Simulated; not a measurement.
# Sn₃BiAs: single-point calculation

System: Sn₃BiAs (Pm-3m, 5 atoms in the cell).
Method: DFT LDA, scalar-relativistic, plane waves, PAW, no spin polarisation.

Figures and captions count atoms from 1; the log counts them from 0 in places.

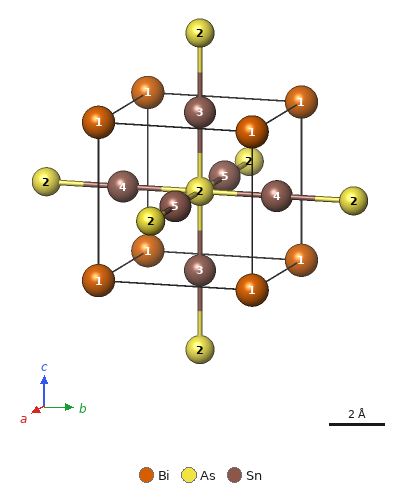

**Figure 1.** The input geometry (ball-and-stick view of the cell of the calculation, seen slightly off an axis; bonded neighbours outside the cell are drawn too; atoms are numbered from 1 in the order of the input).

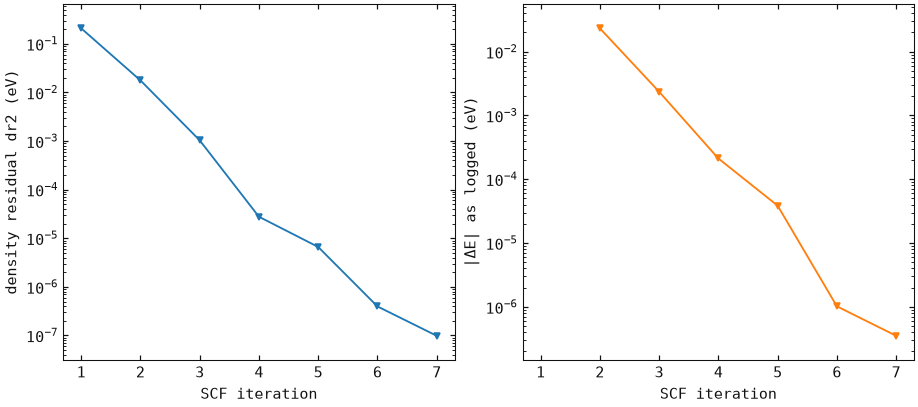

**Figure 2.** Convergence of the self-consistent field: density residual dr2 and size of the energy change against the SCF iteration. The residual falls at every step.

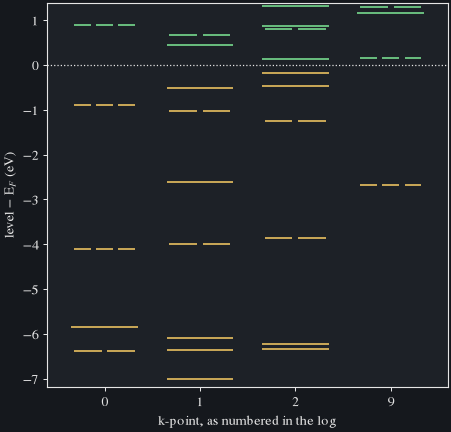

**Figure 3.** Kohn–Sham levels near the Fermi level (dotted) at the few k-points that the log prints; levels within 0.02 eV of each other stand side by side. The system is metallic on the full mesh.

These pictures come from the run below.

### Input
```yaml
crystal:
  lattice:
    - [5.8704321609, 0.0, 0.0]
    - [0.0, 5.8704321609, 0.0]
    - [0.0, 0.0, 5.8704321609]
  atoms:
    - { symbol: Bi, position: [0.0, 0.0, 0.0] }
    - { symbol: As, position: [0.5, 0.5, 0.5] }
    - { symbol: Sn, position: [0.5, 0.5, 0.0] }
    - { symbol: Sn, position: [0.5, 0.0, 0.5] }
    - { symbol: Sn, position: [0.0, 0.5, 0.5] }
basis:
  ecutwfc: 420
kpoints:
  mp_grid: { grid: [4, 4, 4] }
hamiltonian:
  xc: lda
scf:
  occupations: { method: gaussian, width: 0.05 }
output:
  forces: true
  stress: true
  eigenvalues: true
```

Launched with:
```bash
dft run input.yaml --threads 1 --pin off --max-ram 1228MiB --backend cpu --events-out ev --progress --plain --runs-dir out
```

### Output
```
Engine: dft, x86_64-unknown-linux-gnu
Pseudopotentials: kind: paw
Pseudopotential: Bi, paw, valence charge 15, recommended cutoff 420 eV (normal), Bi.paw
Pseudopotential: As, paw, valence charge 15, recommended cutoff 420 eV (normal), As.paw
Pseudopotential: Sn, paw, valence charge 14, recommended cutoff 420 eV (normal), Sn.paw
Functional definition: SPW92
  exchange = slater_x
  correlation = pw_c
Crystal: 5 atoms, lattice volume = 202.307 Å³
Basis set: ecut = 420 eV, 3911 PW (Γ)
Bands: 44, of which v1, the nominal top of the filled ones, is band 36 counted from 1 (35 counted from 0)
Symmetry: 48 space group operations
Space group: Pm-3m (ITA 221), of the structure as read, at distance tolerance 5.9e-5 Å
k-points: 10 of 64
Non-local potential: Bi, projectors of the file, l = 0: 2, l = 1: 2, l = 2: 2, l = 3: 2
Non-local potential: As, projectors of the file, l = 0: 2, l = 1: 2, l = 2: 3, l = 3: 1
Non-local potential: Sn, projectors of the file, l = 0: 2, l = 1: 2, l = 2: 2, l = 3: 2
PAW form: soft (Blöchl's): semilocal exchange-correlation on the pseudo side does not see the compensation charge
PAW frozen core: Bi, regenerated for the run's functional, and the local potential with it (the file was generated under x = pbe(κ = 0.804, μ = 0.2195149727645171), c = pbe(β = 0.06672455060314922))
PAW frozen core: As, regenerated for the run's functional, and the local potential with it (the file was generated under x = pbe(κ = 0.804, μ = 0.2195149727645171), c = pbe(β = 0.06672455060314922))
PAW frozen core: Sn, regenerated for the run's functional, and the local potential with it (the file was generated under x = pbe(κ = 0.804, μ = 0.2195149727645171), c = pbe(β = 0.06672455060314922))
PAW one-centre angular grid: Bi, 590 points (default); XC on 64 Gauss nodes
PAW one-centre angular grid: As, 590 points (default); XC on 64 Gauss nodes
PAW one-centre angular grid: Sn, 590 points (default); XC on 64 Gauss nodes
Initial density: superposition of atomic densities (neutral atoms: chi_scale 0, normalization atom), corrected by the library's trained network
Initial wavefunctions: pseudopotential atomic-orbital guess
Functional: x = slater, c = lda
SCF iter   1: F=—  HF=-34494.484591 eV  |F-HF|=—  |Δ(HF+E_count)|=         —  Δρ=5.94e-3  dr2=2.10e-1  ethr=1.77e-3  ⟨swp⟩=7.4  Hψ=1907  notcnv=0
preconditioner: auto → Resta (q_TF=auto, 2.297 Å⁻¹)  ε∞=4.5  [insulator: Δε(μ)=0.082 eV  Ē_g=6.525 eV  σ=0.050 eV  W_gap=0.71  n_scr=32 (ndim 8)  ℏωp=12.2 eV  f_vac=0.004  D(μ)=5.07/eV (n_scr^D=26)  ε∞_Penn≈4.5]
SCF iter   2: F=—  HF=-34494.461245 eV  |F-HF|=—  |Δ(HF+E_count)|=   2.33e-2  Δρ=2.24e-3  dr2=1.78e-2  ethr=2.91e-4  ⟨swp⟩=2.0  Hψ=577  notcnv=0  defer=14
SCF iter   3: F=—  HF=-34494.458885 eV  |F-HF|=—  |Δ(HF+E_count)|=   2.36e-3  Δρ=7.15e-4  dr2=1.04e-3  ethr=2.47e-5  ⟨swp⟩=1.1  Hψ=424  notcnv=0  defer=6
automatic band count: iteration 3 solves 43 bands in place of 44: the levels show a gap, and the empty bands left out lie too high to hold charge; the band table lists the bands solved (type scf.n_extra_bands for more)
SCF iter   4: F=—  HF=-34494.458673 eV  |F-HF|=—  |Δ(HF+E_count)|=   2.12e-4  Δρ=1.30e-4  dr2=2.78e-5  ethr=1.45e-6  ⟨swp⟩=2.3  Hψ=611  notcnv=0  defer=6
SCF iter   5: F=—  HF=-34494.458634 eV  |F-HF|=—  |Δ(HF+E_count)|=   3.86e-5  Δρ=4.99e-5  dr2=6.63e-6  ethr=3.86e-8  ⟨swp⟩=2.0  Hψ=776  notcnv=0  defer=6
SCF iter   6: F=—  HF=-34494.458633 eV  |F-HF|=—  |Δ(HF+E_count)|=   1.02e-6  Δρ=1.19e-5  dr2=3.96e-7  ethr=9.21e-9  ⟨swp⟩=2.0  Hψ=776  notcnv=0  defer=6
SCF iter   7: F=-34494.458633 eV  HF=-34494.458633 eV  |F-HF|=4.81e-8  |Δ(HF+E_count)|=   3.52e-7  Δρ=4.61e-6  dr2=9.85e-8  ethr=1.39e-10  ⟨swp⟩=8.7  Hψ=1969  notcnv=0
SCF 1 converged in 7 iterations: F = -34494.458633 eV  dr2 = 9.85e-8
  greatest PAW one-centre occupation: 0.999 electrons in one spin orbital (limit 2), on the As atom at site 1 (counted from 0), in its partial waves of l = 2
SCF converged after 7 iterations
Free energy (F): -34494.458633 eV
Harris-Foulkes:  -34494.458633 eV  (|F-HF|=4.81e-8)
Internal energy: -34494.448761 eV  (E = F + TS)
E sigma→0 (E₀):  -34494.453697 eV
Entropy (-TS):   -0.009872 eV (-1.974 meV/atom)
Fermi energy:    5.726135 eV
--- Per-component energies (eV) ---
  E_band       = -933.436204
  E_kinetic    = 952.531938
  E_local      = -7680.321016  (includes V_loc(G=0)·N_el)
  E_nonlocal   = -188.615483
  E_hartree    = 3802.291191
  E_xc         = -1358.811190
  E_vxc        = -509.202894  (∫ρ·V_xc dr)
  E_paw        = -24081.609599  (= ΣΔE_a)
  E_vpaw       = -1112.397437  (= ΣTr[D̂ρ^β])
  E_aug_tail   = -0.000514  (compensation charges beyond the density's cutoff)
  E_ewald      = -5943.259127
  E_core_change = 3.345040  (= ΣΔE_core)
  E_smearing   = -0.009872  (= −TS)
  E_closure    = 0.000000  (closes the sum)
  Σ components = -34494.458633   (vs F -34494.458633, Δ=0.00e0)
--- Forces (eV/Å), atoms counted from 1 ---
  atom   1  Bi    -0.00000000     0.00000000     0.00000000
  atom   2  As     0.00000000     0.00000000     0.00000000
  atom   3  Sn     0.00000000    -0.00000000     0.00000000
  atom   4  Sn    -0.00000000    -0.00000000    -0.00000000
  atom   5  Sn     0.00000000     0.00000000    -0.00000000
  max |Σ_I F_I| component: 3.94e-29 eV/Å
--- Stress (GPa, compression-positive) ---
       -7.378852      -0.000000       0.000000
       -0.000000      -7.378852       0.000000
        0.000000       0.000000      -7.378852
  P = ⅓ Tr σ = -7.3789 GPa (-73.789 kbar)
--- Band table (eV; the first three rows and the last of 10) ---
  k-point 0: bands = ["-30.2589", "-30.2589", "-30.2513", "-30.2513", "-30.2513", "-16.7490", "-16.7490", "-16.7490", "-16.7487", "-16.7487", "-16.1316", "-16.1164", "-16.1164", "-16.1112", "-16.1112", "-16.1112", "-16.1050", "-16.1050", "-16.1050", "-16.1036", "-16.0969", "-16.0969", "-16.0807", "-16.0807", "-16.0807", "-5.9053", "-4.3896", "-0.6545", "-0.6545", "-0.1173", "1.6314", "1.6314", "1.6314", "4.8412", "4.8412", "4.8412", "6.6139", "6.6139", "6.6139", "8.2621", "8.2621", "8.2621", "9.8828"]
  k-point 1: bands = ["-30.2589", "-30.2588", "-30.2513", "-30.2513", "-30.2513", "-16.7490", "-16.7489", "-16.7489", "-16.7486", "-16.7485", "-16.1269", "-16.1164", "-16.1148", "-16.1104", "-16.1103", "-16.1103", "-16.1058", "-16.1052", "-16.1024", "-16.1024", "-16.1007", "-16.0969", "-16.0847", "-16.0847", "-16.0807", "-5.8216", "-4.4185", "-1.2872", "-0.6343", "-0.3615", "1.7422", "1.7422", "3.1165", "4.7039", "4.7039", "5.2161", "6.1759", "6.3974", "6.3974", "7.2747", "7.7618", "7.7618", "9.6809"]
  k-point 2: bands = ["-30.2589", "-30.2587", "-30.2513", "-30.2513", "-30.2513", "-16.7490", "-16.7488", "-16.7488", "-16.7486", "-16.7484", "-16.1200", "-16.1163", "-16.1121", "-16.1099", "-16.1099", "-16.1092", "-16.1078", "-16.1070", "-16.1068", "-16.0969", "-16.0942", "-16.0942", "-16.0937", "-16.0937", "-16.0807", "-5.7243", "-4.4643", "-1.7185", "-0.6136", "-0.5029", "1.8709", "1.8709", "4.4771", "4.4771", "5.2624", "5.5451", "5.8494", "6.5318", "6.5318", "6.5990", "7.0357", "7.1512", "7.1512"]
  k-point 9: bands = ["-30.2586", "-30.2586", "-30.2513", "-30.2513", "-30.2513", "-16.7490", "-16.7490", "-16.7490", "-16.7483", "-16.7483", "-16.1150", "-16.1150", "-16.1150", "-16.1146", "-16.1111", "-16.1111", "-16.1111", "-16.1071", "-16.1071", "-16.0927", "-16.0927", "-16.0927", "-16.0882", "-16.0882", "-16.0882", "-5.4476", "-4.3580", "-1.7158", "-1.7158", "-1.7158", "3.0575", "3.0575", "3.0575", "5.8878", "5.8878", "5.8878", "6.8830", "7.0110", "7.0110", "7.5970", "7.5970", "7.5970", "8.2068"]
```

### Key numbers

| quantity | value |
| --- | --- |
| outcome | converged |
| space group (tolerance 0.01 Å) | Pm-3m (221) |
| electrons treated | 72 |
| free energy | −34494.4586 eV |
| Fermi energy | 5.726 eV |
| gap on the k-point mesh | none (metallic) |
| pressure | −7.38 GPa |
| largest force (length of the vector) | under 0.001 eV/Å |
| hardware | 1 thread of Intel Xeon @ 2.50GHz (Skylake/Cascade Lake), 128 GiB of memory available, shared host |
| wall time | 5.3 s |
| peak memory | 0.5 GiB |

Spin–orbit coupling is left out, which matters for Bi. The cell is under a tension of 7.4 GPa at this level, so it is not at its equilibrium volume.
